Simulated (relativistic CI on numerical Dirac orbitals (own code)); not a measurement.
## Relativistic CI calculation for Ds²⁺

System: Ds²⁺.
Method: Dirac-Coulomb-Breit CI, KLI orbitals optimised for each configuration, model QED (radiative potential, 1s self-energy scaled to tabulated hydrogen-like ionisation energies), valence Slater integrals scaled by 0.85, P86 correlation energy added to each configuration (relativistic CI on numerical Dirac orbitals, in-house).

## Input file
```
atom Ds  Z=110  charge=2  electrons=108
nucleus A=282  rms_radius_fm=6.0522
hamiltonian dirac-coulomb  breit=on  qed=on  c_scale=1
orbitals kli  potential=per-configuration
slater_scale 0.85
correlation p86
mixing on
configurations
  [Rn] 5f14 6d6 7s2
  [Rn] 5f14 6d7 7s
  [Rn] 5f14 6d8
  [Rn] 5f14 6d6 7s 7p
  [Rn] 5f14 6d7 7p
  [Rn] 5f14 6d6 7s 7d
  [Rn] 5f14 6d5 7s2 7p
  [Rn] 5f14 6d7 7d
  [Rn] 5f14 6d5 6f 7s2
  [Rn] 5f14 6d6 7s 7f
  [Rn] 5f14 6d7 6f
  [Rn] 5f14 6d7 8s
  [Rn] 5f14 6d7 7f
  [Rn] 5f14 6d6 7s 8s
  [Rn] 5f14 5g 6d7
  [Rn] 5f14 6d5 7s2 8s
  [Rn] 5f14 6d6 7s 8p
  [Rn] 5f14 6d5 7s2 8p
  [Rn] 5f14 6d6 6f 7s
  [Rn] 5f14 6d5 7s2 7d
  [Rn] 5f14 6d6 7s 9s
  [Rn] 5f14 6d5 7s2 9s
  [Rn] 5f14 6d6 7s 9p
  [Rn] 5f14 6d5 7s2 9p
  [Rn] 5f14 6d5 7s2 7f
  [Rn] 5f14 6d6 7s 10s
  [Rn] 5f14 6d6 7s 10p
end
```

The run was one of a batch that the task file lists, launched with:
```bash
python <driver script> task.json out
```

The program writes its results to a structured record and prints no log; tables and figures of this report are taken from that record.

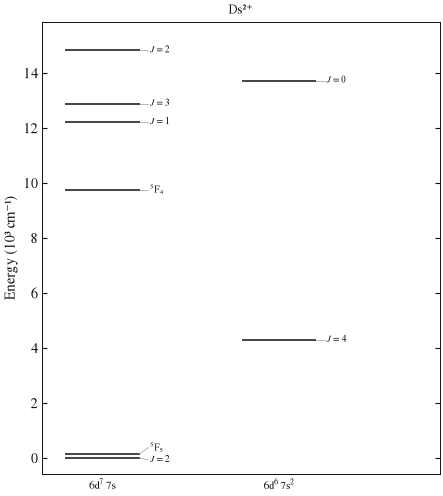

*Level diagram of Ds III (Ds²⁺).*

The lowest level is 6d⁷ 7s J = 2 (even, mixed, level 1). The first excited level, 6d⁷ 7s ⁵F₅, lies at 152 cm⁻¹. All levels drawn have even parity, so no electric dipole line joins them. The levels are in intermediate coupling, nearer jj (mean leading weight 39 % in LS and 59 % in jj).

```
Configuration                Level  E (cm⁻¹)  LS purity (%)
       6d⁷ 7s  J = 2 (even, mixed)         0             29
       6d⁷ 7s                  ⁵F₅       152             79
      6d⁶ 7s²     [(6d₅/₂)²] J = 4     4,294             33
       6d⁷ 7s                  ⁵F₄     9,757             60
       6d⁷ 7s  [(6d₅/₂)³ 7s] J = 1    12,210             31
       6d⁷ 7s  [(6d₅/₂)³ 7s] J = 3    12,880             31
      6d⁶ 7s²  J = 0 (even, mixed)    13,720             29
       6d⁷ 7s  J = 2 (even, mixed)    14,820             15
```

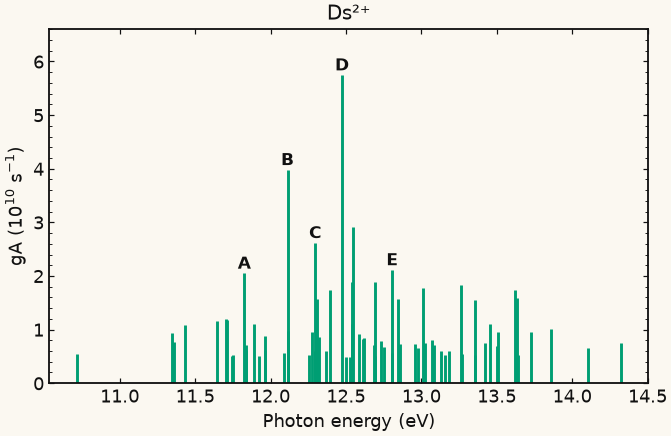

*The stronger electric dipole lines (weighted rates gA) for Ds²⁺ (darmastadtium, Z = 110).*

A: 6d⁷ 7p J = 6 (odd, mixed, level 317) → 6d⁷ 7s [(6d₃/₂)³ (6d₅/₂)⁴ 7s] J = 5, 11.83 eV, gA = 2.1×10¹⁰ s⁻¹; B: 6d⁷ 7p [(6d₅/₂)³ 7p₃/₂] J = 6 → 6d⁷ 7s ⁵F₅, 12.11 eV, gA = 4.0×10¹⁰ s⁻¹; C: 6d⁶ 7s 7p J = 4 (odd, mixed, level 190) → 6d⁷ 7s ⁵F₅, 12.29 eV, gA = 2.6×10¹⁰ s⁻¹; D: 6d⁶ 7s 7p J = 7 (odd, mixed, level 378) → 6d⁶ 7s² J = 6 (even, mixed, level 22), 12.47 eV, gA = 5.7×10¹⁰ s⁻¹; E: 6d⁷ 7p J = 3 (odd, mixed, level 230) → 6d⁶ 7s² [(6d₅/₂)²] J = 4, 12.81 eV, gA = 2.1×10¹⁰ s⁻¹. The strongest, D, lies in the extreme ultraviolet region.

## Summary

- outcome: converged
- lowest level: 6d⁷ 7s J = 2 (even, mixed, level 1)
- first excited level: 6d⁷ 7s ⁵F₅, 152 cm⁻¹
- ionisation energy: 31.537 eV
- levels computed: 6745
- SCF iterations: 274
- hardware: 1 thread of Intel Xeon (Granite Rapids), 64 GiB of memory available, shared host
- wall time: 9.1 s

## Notes

Caveats: near-neutral ion: configurations can be misplaced by up to about 10000 cm⁻¹, over 20000 where the f count changes; rates and lifetimes follow the computed energies and can be off by orders of magnitude; the computed lowest level is not of the first configuration; only a limited list of configurations is included, so lower levels can be missing; first configuration taken from a lighter isoelectronic ion; only lines among the lowest 400 of 6745 levels are drawn, so those from 6d⁵ 7s² 7p are incomplete.
